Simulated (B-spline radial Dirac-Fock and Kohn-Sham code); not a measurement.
The livermorium atom. Method: Dirac partial waves in the static Dirac–Fock field with Furness–McCarthy exchange, no polarisation or absorption (computed with a radial B-spline solver).

Before looking at the plot, say what to expect. Its caption: Integrated elastic and transport cross sections for electrons against energy.

The elastic and first transport cross sections are 45.8 and 23.2 bohr² at 50.0 eV, 8.25 and 1.12 bohr² at 3.00 keV and 0.764 and 0.00207 bohr² at 300 keV. Their ratio rises overall from 2.0 to 370 as the scattering turns forward. The model is rough under about 200 eV.

The computed plot:

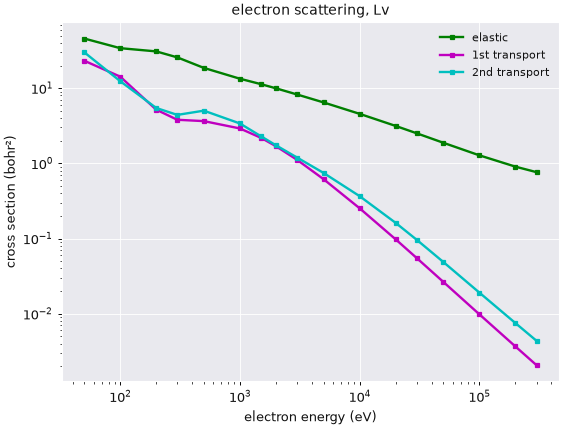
